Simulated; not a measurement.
# Charge state +2 of F_N in AlN (F-43m)

Wanted: the geometry of F_N at charge +2 in AlN (F-43m), and the states that it brings. We take a cell of 54 host atoms with 1 N taken out and 1 F put in.

Calculated with an electronic-structure code; plane-wave PAW DFT, r2SCAN, HSE06 and PBE0; relaxation and single points of a defect supercell at fixed charge in a uniform background.

### 1. Starting point

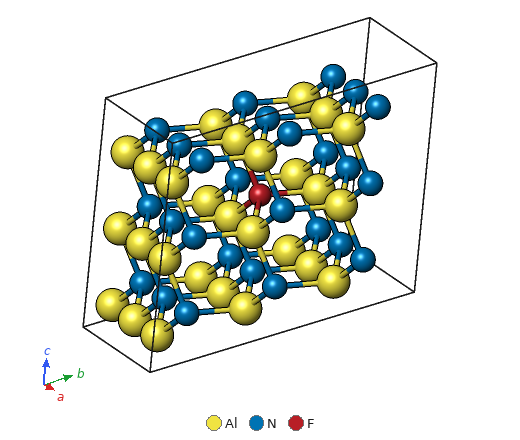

The starting structure, seen slightly off an axis (aluminium yellow, nitrogen blue, fluorine red).

The cell holds 54 atoms: 27 Al, 26 N and 1 F. Its edges and angles: a = 9.269 Å, b = 9.269 Å, c = 9.269 Å, α = 60.0°, β = 60.0°, γ = 60.0°. It derives from AlN (space group F-43m). Nearest the centre at fractional (0.417, 0.417, 0.417): F28 at 0.00 Å, Al29 at 1.89 Å, Al45 at 1.89 Å, Al33 at 1.89 Å, Al27 at 1.89 Å, N30 at 3.09 Å, N24 at 3.09 Å, N12 at 3.09 Å. The cell carries charge +2.

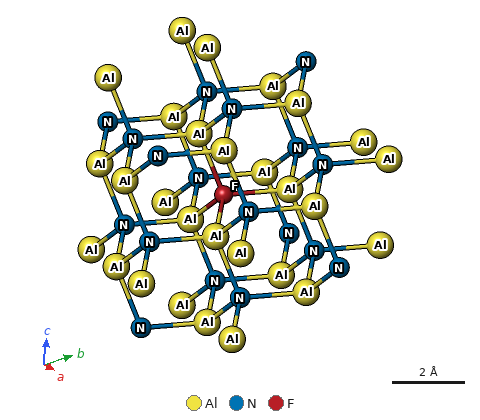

The atoms within 5 Å of the centre.

Structure file:

```xyz
54
Lattice="0.0000 6.5542 6.5542 6.5542 0.0000 6.5542 6.5542 6.5542 0.0000" Properties=species:S:1:pos:R:3 pbc="T T T"
Al    0.0000    0.0000    0.0000
N     1.0924    1.0924    1.0924
Al    2.1847    2.1847    0.0000
N     3.2771    3.2771    1.0924
Al    4.3695    4.3695    0.0000
N     5.4618    5.4618    1.0924
Al    2.1847    0.0000    2.1847
N     3.2771    1.0924    3.2771
Al    4.3695    2.1847    2.1847
N     5.4618    3.2771    3.2771
Al    6.5542    4.3695    2.1847
N     7.6466    5.4618    3.2771
Al    4.3695    0.0000    4.3695
N     5.4618    1.0924    5.4618
Al    6.5542    2.1847    4.3695
N     7.6466    3.2771    5.4618
Al    8.7389    4.3695    4.3695
N     9.8313    5.4618    5.4618
Al    0.0000    2.1847    2.1847
N     1.0924    3.2771    3.2771
Al    2.1847    4.3695    2.1847
N     3.2771    5.4618    3.2771
Al    4.3695    6.5542    2.1847
N     5.4618    7.6466    3.2771
Al    2.1847    2.1847    4.3695
N     3.2771    3.2771    5.4618
Al    4.3695    4.3695    4.3695
F     5.4618    5.4618    5.4618
Al    6.5542    6.5542    4.3695
N     7.6466    7.6466    5.4618
Al    4.3695    2.1847    6.5542
N     5.4618    3.2771    7.6466
Al    6.5542    4.3695    6.5542
N     7.6466    5.4618    7.6466
Al    8.7389    6.5542    6.5542
N     9.8313    7.6466    7.6466
Al    0.0000    4.3695    4.3695
N     1.0924    5.4618    5.4618
Al    2.1847    6.5542    4.3695
N     3.2771    7.6466    5.4618
Al    4.3695    8.7389    4.3695
N     5.4618    9.8313    5.4618
Al    2.1847    4.3695    6.5542
N     3.2771    5.4618    7.6466
Al    4.3695    6.5542    6.5542
N     5.4618    7.6466    7.6466
Al    6.5542    8.7389    6.5542
N     7.6466    9.8313    7.6466
Al    4.3695    4.3695    8.7389
N     5.4618    5.4618    9.8313
Al    6.5542    6.5542    8.7389
N     7.6466    7.6466    9.8313
Al    8.7389    8.7389    8.7389
N     9.8313    9.8313    9.8313
```

The host's dielectric constants go in as inputs: 4.64 for the electrons alone, 8.51 with the ions, computed on the host (DFPT, PBEsol, on the r2SCAN cell), and a cell off the functional's own equilibrium shifts the ionic part.

The cell's shortest repeat is 9.3 Å.

### 2. Relaxing the atoms, r2SCAN

Random displacements of about 0.05 Å break the site symmetry at the start, so that the relaxation can reach a distorted minimum if there is one. Forces are taken at one point at (¼, ¼, ¼). The cell holds 2 electrons fewer than the neutral one, with a uniform background that keeps it neutral on the whole.

File qp2.relax/input.yaml:

```yaml
crystal:
  lattice:
    - [0.0, 2.18472995, 2.18472995]
    - [2.18472995, 0.0, 2.18472995]
    - [2.18472995, 2.18472995, 0.0]
  atoms:
    - { symbol: Al, position: [0.0, 0.0, 0.0] }
    - { symbol: "N", position: [0.25, 0.25, 0.25] }
  supercell: [3, 3, 3]
  defects: [{ substitution: { at: 27, symbol: F } }]
total_charge: 2
basis:
  ecutwfc: 500
  xc_grid: 2
hamiltonian:
  xc: r2scan
  pseudopotentials: { kind: paw, paw: { folder: soft_1 } }
kpoints:
  mp_grid: { grid: [1, 1, 1], shift: [0.25, 0.25, 0.25] }
scf:
  occupations: { method: fixed }
  max_iter: 80
output:
  forces: true
  charged_corrections:
    epsilon: 4.64
    static_epsilon: 8.51
    defect_position: [0.416667, 0.416667, 0.416667]
relax:
  f_tol: 0.02
  max_steps: 60
  random_displacement: { amplitude: 0.05, seed: 3291 }
checkpoint:
  write: "../qp2.relax.run"
  compress: false
  write_wavefunctions: true
  write_every: 100000
```

On the command line:

```console
> dft run input.yaml --threads 8 --pin off --max-ram 18841MiB --backend cpu --events-out ev --progress --plain --runs-dir out
```

Numbers of over 12 decimals in the logs are rounded to 6 here.

The program printed:

```text
[... repeated set-up lines and file paths are left out, and long positions are rounded to six places ...]
Engine: dft, aarch64-unknown-linux-gnu
Pseudopotentials: kind: paw
Pseudopotential: Al, paw, valence charge 3, recommended cutoff 500 eV (meta_gga), soft_1/Al.paw
Pseudopotential: N, paw, valence charge 5, recommended cutoff 500 eV (meta_gga), soft_1/N.paw
Pseudopotential: F, paw, valence charge 7, recommended cutoff 500 eV (meta_gga), soft_1/F.paw
Functional definition: r2SCAN
  parameter k0 = 0.174
  parameter k1 = 0.065
  parameter a1 = 4.9479
  exchange = r2scan_x(k0 = k0, k1 = k1, a1 = a1)
  correlation = r2scan_c
Crystal: 54 atoms, lattice volume = 563.102 Å³
Basis set: ecut = 500 eV, 14331 PW (Γ), exchange–correlation on 144×144×144 points (8 copies of the dense FFT grid, shifted against one another)
Bands: 162, of which v1, the nominal top of the filled ones, is band 108 counted from 1 (107 counted from 0)
Symmetry: 1 space group operations
k-points: 1
Non-local potential: Al, projectors of the file, l = 0: 2, l = 1: 2, l = 2: 1
Non-local potential: N, projectors of the file, l = 0: 2, l = 1: 2, l = 2: 1
Non-local potential: F, projectors of the file, l = 0: 2, l = 1: 2, l = 2: 1
PAW form: soft (Blöchl's): semilocal exchange-correlation on the pseudo side does not see the compensation charge
PAW frozen core: Al, regenerated for the run's functional (the file was generated under x = pbe(κ = 0.804, μ = 0.219515), c = pbe(β = 0.066725))
PAW frozen core: N, regenerated for the run's functional (the file was generated under x = pbe(κ = 0.804, μ = 0.219515), c = pbe(β = 0.066725))
PAW frozen core: F, regenerated for the run's functional (the file was generated under x = pbe(κ = 0.804, μ = 0.219515), c = pbe(β = 0.066725))
PAW one-centre angular grid: Al, 302 points (default); XC on 160 Gauss nodes
PAW one-centre angular grid: N, 302 points (default); XC on 160 Gauss nodes
PAW one-centre angular grid: F, 302 points (default); XC on 160 Gauss nodes
Initial density: superposition of atomic densities (chi_scale 0.1, normalization cell, long waves kept (reshape's long-wave potential 0.45 eV rms))
Initial wavefunctions: pseudopotential atomic-orbital guess
Functional: x = r2scan, c = r2scan; τ floored in thin density (d = 2e-4 eV/Å³)
SCF iter   1: F=—  HF=-25555.229221 eV  |F-HF|=—  |Δ(HF+E_count)|=         —  Δρ=1.63e-1  dr2=2.05e2  dr2_τ=1.71e1  ethr=3.10e-3  ⟨swp⟩=5.0  Hψ=528  notcnv=0  defer=50
preconditioner: auto → Resta (q_TF=auto, 2.326 Å⁻¹)  ε∞=3.2  [insulator: Δε(μ)=3.757 eV  Ē_g=15.476 eV  n_scr=112 (ndim 8)  ℏωp=23.0 eV  f_vac=0.000  ε∞_Penn≈3.2]
SCF iter   2: F=—  HF=-25502.414084 eV  |F-HF|=—  |Δ(HF+E_count)|=    5.28e1  Δρ=5.94e-2  dr2=1.67e1  dr2_τ=4.24e0  ethr=3.10e-3  ⟨swp⟩=4.0  Hψ=452  notcnv=0  defer=50
SCF iter   3: F=—  HF=-25502.520556 eV  |F-HF|=—  |Δ(HF+E_count)|=   1.06e-1  Δρ=2.81e-2  dr2=4.10e0  dr2_τ=1.82e-1  ethr=3.10e-3  ⟨swp⟩=4.0  Hψ=289  notcnv=0  defer=50
SCF iter   4: F=—  HF=-25502.415297 eV  |F-HF|=—  |Δ(HF+E_count)|=   1.05e-1  Δρ=9.97e-3  dr2=3.65e-1  dr2_τ=4.27e-2  ethr=1.90e-3  ⟨swp⟩=4.0  Hψ=262  notcnv=0  defer=50
SCF iter   5: F=—  HF=-25502.373892 eV  |F-HF|=—  |Δ(HF+E_count)|=   4.14e-2  Δρ=2.00e-3  dr2=1.85e-2  dr2_τ=1.69e-3  ethr=1.69e-4  ⟨swp⟩=3.0  Hψ=223  notcnv=0  defer=52
SCF iter   6: F=—  HF=-25502.379001 eV  |F-HF|=—  |Δ(HF+E_count)|=   5.11e-3  Δρ=4.37e-4  dr2=1.07e-3  dr2_τ=1.07e-4  ethr=8.56e-6  ⟨swp⟩=4.0  Hψ=225  notcnv=0  defer=52
SCF iter   7: F=—  HF=-25502.378899 eV  |F-HF|=—  |Δ(HF+E_count)|=   1.02e-4  Δρ=2.18e-4  dr2=2.52e-4  dr2_τ=4.03e-5  ethr=4.94e-7  ⟨swp⟩=2.0  Hψ=272  notcnv=0  defer=52
SCF iter   8: F=-25502.378852 eV  HF=-25502.378856 eV  |F-HF|=3.16e-6  |Δ(HF+E_count)|=   4.32e-5  Δρ=3.88e-5  dr2=9.30e-6  dr2_τ=5.09e-7  ethr=4.63e-9  ⟨swp⟩=3.0  Hψ=583  notcnv=0
SCF 1 converged in 8 iterations: F = -25502.378852 eV  dr2 = 9.30e-6
  greatest PAW one-centre occupation: 0.934 electrons in one spin orbital (limit 2), on the F atom at site 27 (counted from 0), in its partial waves of l = 0
relax step   1: F+E_penalty+E_count = -25502.37885239 eV  Δ(F+E_penalty+E_count) = +0.000e0 eV  max|allowed force component| = 3.789e0 eV/Å  Δτ_max = 0.0000 Å  (8 SCF iters, dr2 threshold 1.00e-5 eV, accepted)
[... the SCF cycles and remarks between the steps are left out from here to the last step ...]
relax step   2: F+E_penalty+E_count = -25505.25536122 eV  Δ(F+E_penalty+E_count) = -2.877e0 eV  max|allowed force component| = 1.894e0 eV/Å  Δτ_max = 0.1337 Å  (6 SCF iters, dr2 threshold 1.00e-4 eV, accepted)
relax step   3: F+E_penalty+E_count = -25506.24427053 eV  Δ(F+E_penalty+E_count) = -9.889e-1 eV  max|allowed force component| = 1.464e-1 eV/Å  Δτ_max = 0.1391 Å  (6 SCF iters, dr2 threshold 1.00e-4 eV, accepted)
relax step   4: F+E_penalty+E_count = -25506.24874072 eV  Δ(F+E_penalty+E_count) = -4.470e-3 eV  max|allowed force component| = 2.188e-2 eV/Å  Δτ_max = 0.0080 Å  (5 SCF iters, dr2 threshold 1.34e-6 eV, accepted)
SCF iter   1: F=—  HF=-25506.249163 eV  |F-HF|=—  |Δ(HF+E_count)|=         —  Δρ=1.02e-4  dr2=6.86e-5  dr2_τ=1.67e-4  ethr=3.77e-7  ⟨swp⟩=4.0  Hψ=320  notcnv=0  defer=52
SCF iter   2: F=—  HF=-25506.248915 eV  |F-HF|=—  |Δ(HF+E_count)|=   2.48e-4  Δρ=5.25e-5  dr2=1.82e-5  dr2_τ=4.64e-7  ethr=3.18e-8  ⟨swp⟩=2.0  Hψ=278  notcnv=0  defer=50
SCF iter   3: F=—  HF=-25506.248911 eV  |F-HF|=—  |Δ(HF+E_count)|=   3.96e-6  Δρ=1.76e-5  dr2=1.45e-6  dr2_τ=2.93e-7  ethr=8.43e-9  ⟨swp⟩=2.0  Hψ=190  notcnv=0  defer=50
SCF iter   4: F=—  HF=-25506.248911 eV  |F-HF|=—  |Δ(HF+E_count)|=   1.15e-7  Δρ=4.74e-6  dr2=1.28e-7  dr2_τ=6.74e-9  ethr=6.69e-10  ⟨swp⟩=2.0  Hψ=212  notcnv=0  defer=50
SCF iter   5: F=-25506.248911 eV  HF=-25506.248911 eV  |F-HF|=3.74e-9  |Δ(HF+E_count)|=   2.88e-8  Δρ=1.37e-6  dr2=9.80e-9  dr2_τ=1.09e-9  ethr=4.63e-11  ⟨swp⟩=3.0  Hψ=382  notcnv=0
SCF 5 converged in 5 iterations: F = -25506.248911 eV  dr2 = 9.80e-9
relax step   5: F+E_penalty+E_count = -25506.24891129 eV  Δ(F+E_penalty+E_count) = -1.706e-4 eV  max|allowed force component| = 1.250e-2 eV/Å  Δτ_max = 0.0013 Å  (5 SCF iters, accepted)
NSCF: frozen V_eff on 1 k-points
the band table was solved once a step of the walk had ended and its energy, with any forces and stress, was formed, with the checks that follow a solve (964 applications of the Hamiltonian). They found nothing against the state; [...]
iter 1 solved again at ethr=4.52e-12 eV; its pass at ethr=3.10e-3 eV (dr2=9.76e-9 eV) is discarded
SCF iter   1: F=—  HF=-25506.248911 eV  |F-HF|=—  |Δ(HF+E_count)|=         —  Δρ=1.37e-6  dr2=9.78e-9  dr2_τ=1.09e-9  ethr=4.52e-12  ⟨swp⟩=1.0  Hψ=453  notcnv=0
SCF iter   2: F=-25506.248911 eV  HF=-25506.248911 eV  |F-HF|=3.06e-10  |Δ(HF+E_count)|=  6.51e-10  Δρ=5.38e-7  dr2=1.96e-9  dr2_τ=1.57e-10  ethr=4.52e-12  ⟨swp⟩=3.0  Hψ=277  notcnv=0
SCF 6 converged in 2 iterations: F = -25506.248911 eV  dr2 = 1.96e-9
NSCF: frozen V_eff on 1 k-points
the band table was solved once a step of the walk had ended and its energy, with any forces and stress, was formed, with the checks that follow a solve (637 applications of the Hamiltonian). They found nothing against the state; [...]
SCF converged after 2 iterations
Free energy (F): -25506.248911 eV
Harris-Foulkes:  -25506.248911 eV  (|F-HF|=3.06e-10)
Internal energy: -25506.248911 eV  (E = F + TS)
E sigma→0 (E₀):  -25506.248911 eV
Fermi energy:    6.746343 eV
--- Per-component energies (eV) ---
  E_band       = 262.747331
  E_kinetic    = 4308.464507
  E_local      = -6128.565472  (includes V_loc(G=0)·N_el)
  E_nonlocal   = 1224.468329
  E_hartree    = 2294.438326
  E_xc         = -2597.836372
  E_vxc        = -3183.781062  (∫ρ·V_xc dr)
  E_paw        = -16410.969426  (= ΣΔE_a)
  E_vpaw       = -718.396885  (= ΣTr[D̂ρ^β])
  E_aug_tail   = 0.000015  (compensation charges beyond the density's cutoff)
  E_vtau       = 171.681203  (kinetic-family band-sum trace: ∫τ·v_τ [+ j·A + Jᵃ·Aᵃ] dr)
  E_ewald      = -8193.825823
  E_core_change = -2.422995  (= ΣΔE_core)
  E_smearing   = -0.000000  (= −TS)
  E_closure    = -0.000000  (closes the sum)
  E_deformation_potential = 34.326783  (in the stress; not in F)
  Σ components = -25506.248911   (vs F -25506.248911, Δ=0.00e0)
--- Forces (eV/Å), atoms counted from 1 ---
  atom   1  Al    -0.00027543     0.00045303    -0.00160071
  atom   2  N     -0.00042101    -0.00281327     0.00124237
  [... 9 atoms left out ...]
  atom  12  N      0.00017553    -0.00257015     0.00376485
  [... 3 atoms left out ...]
  atom  16  N      0.00203530    -0.00169633    -0.00074938
  [... 10 atoms left out ...]
  atom  27  Al     0.00130470     0.00512227     0.00137866
  atom  28  F     -0.00032925    -0.01252453     0.00945187
  atom  29  Al     0.00321998     0.00402806    -0.00555417
  atom  30  N     -0.00184565     0.00028886     0.00350268
  [... 2 atoms left out ...]
  atom  33  Al    -0.00958427     0.00627433    -0.01068641
  atom  34  N      0.00390106     0.00370117     0.00255622
  [... 10 atoms left out ...]
  atom  45  Al    -0.00149294    -0.00554819     0.00228890
  atom  46  N      0.00162367     0.00199648     0.00235191
  [... 8 atoms left out ...]
  max |Σ_I F_I| component: 1.27e-2 eV/Å
--- Charged-cell corrections in eV (Makov–Payne, q = +2.000 e, ε = 8.510) ---
  F (periodic)     = -25506.248911  (uncorrected; the corrections below are reported, never added to it)
  E_corr1          = +1.183667  (monopole, q²α_M/2εL)
  F Makov-Payne    = -25505.065244  (F + E_corr1; no measured alignment; for a localised charge, not one spread in a band: unchecked)
  no potential alignment in this run, which stands beside a crystal: run the host's input off dft write-host-input, and read the two finished runs by dft place-levels (neither reads a slab, a wire or a sheet, whose cell leaves a vacuum)
--- Band table (eV) ---
  k-point 0: bands = ["-20.3245", "-8.8300", "-8.1403", "-7.8215", [... 154 left out ...] "17.8524", "17.8699", "18.4445", "18.6151"]
--- Relaxed structure (5 steps of the walk, 5 accepted, 0 SCFs on fresh bases) ---
  F+E_penalty+E_count = -25506.24891129 eV   max|allowed force component| = 1.250e-2 eV/Å
  atoms:
    - { symbol: Al, position: [-0.001190, -0.001012, -0.000259] }
    - { symbol: N, position: [0.082748, 0.082925, 0.083685] }
    [... 9 atoms left out ...]
    - { symbol: N, position: [0.083014, 0.416835, 0.748830] }
    [... 3 atoms left out ...]
    - { symbol: N, position: [0.082978, 0.748076, 0.417620] }
    [... 10 atoms left out ...]
    - { symbol: Al, position: [0.322420, 0.322608, 0.323407] }
    - { symbol: F, position: [0.416032, 0.415453, 0.417598] }
    - { symbol: Al, position: [0.322823, 0.322995, 0.696134] }
    - { symbol: N, position: [0.416665, 0.416868, 0.748857] }
    [... 2 atoms left out ...]
    - { symbol: Al, position: [0.322554, 0.696218, 0.323488] }
    - { symbol: N, position: [0.416687, 0.748157, 0.417608] }
    [... 10 atoms left out ...]
    - { symbol: Al, position: [0.695511, 0.322809, 0.323737] }
    - { symbol: N, position: [0.747917, 0.416837, 0.417644] }
    [... 8 atoms left out ...]
```

The job ended after 23 s (8 threads of Arm Neoverse V2, shared host; peak memory 1.2 GiB; 2.7 min of CPU time).

Step by step:

```tsv
step	energy less that of the first step (eV)	largest force component (eV/Å)
1	0.0000	3.7895
2	-2.8765	1.8943
3	-3.8654	0.1464
4	-3.8699	0.0219
5	-3.8701	0.0125
```

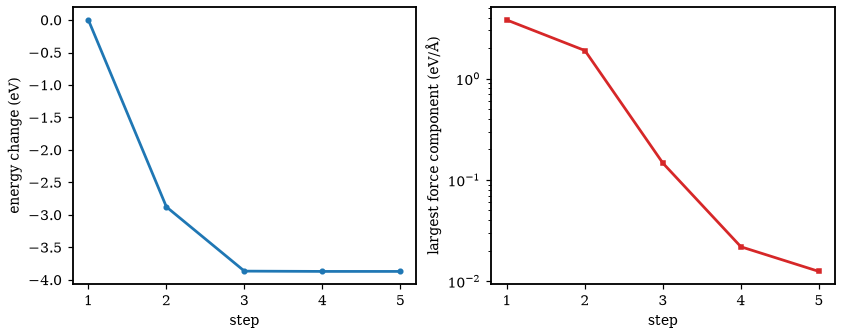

Energy and largest force along the relaxation.

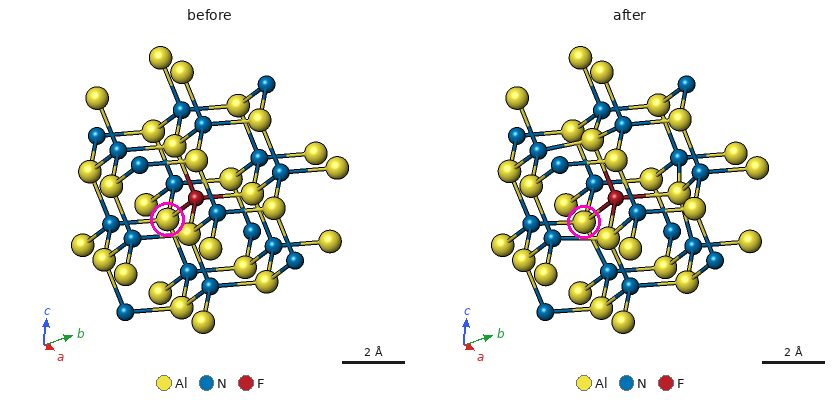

Before and after: the atoms that start within 5 Å of the centre. Al27, which moves most, is ringed if it is among them.

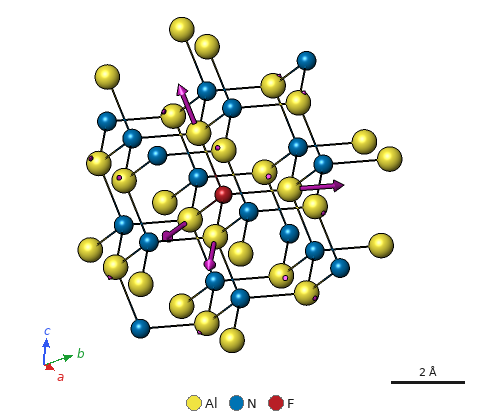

Displacements in the relaxation from the typed sites near the centre, exaggerated, the mean shift taken out; the longest in the cell stands for 0.23 Å.

The atoms that moved most (Å, from the sites as typed, ahead of the random displacement, the mean shift of all atoms taken out):

```tsv
atom	dx	dy	dz	length
Al27	-0.133	-0.134	-0.134	0.231
Al33	0.131	-0.132	0.131	0.228
Al45	-0.130	0.129	0.128	0.224
Al29	0.127	0.127	-0.129	0.221
Al39	-0.021	-0.003	0.000	0.021
Al11	-0.002	0.000	-0.021	0.021
Al31	0.000	-0.021	-0.003	0.021
Al15	-0.003	-0.021	0.000	0.021
```

The largest force component ends at 0.0125 eV/Å, within the tolerance of 0.02 eV/Å. The energy fell by 3.87 eV, counted from the randomly displaced start.

Neighbours of F28 at the end:

```tsv
atom	distance (Å)
Al29	2.108
Al45	2.115
Al27	2.124
Al33	2.125
N24	3.075
N22	3.077
N40	3.078
N12	3.078
N30	3.080
N10	3.081
N46	3.083
N26	3.083
N44	3.084
N16	3.085
N34	3.087
N32	3.088
```

(Part 1 of 2 ends here.)

[Logs are printed without paths, hosts, clocks, repeated set-up lines and the standing remarks that a program may print on its own settings, such as how far it seeks lower states.]

[Hosts, paths, dates, database ids (printed as entryN), source tags and the programs' standing remarks are cut or masked in the printed files.]

[A defect's name tells the site on which it was built; relaxed atoms can leave that site.]

[For some hosts the program warned that the k-mesh of the response run may be too coarse for force constants and the static dielectric constant; such warnings are not shown here.]
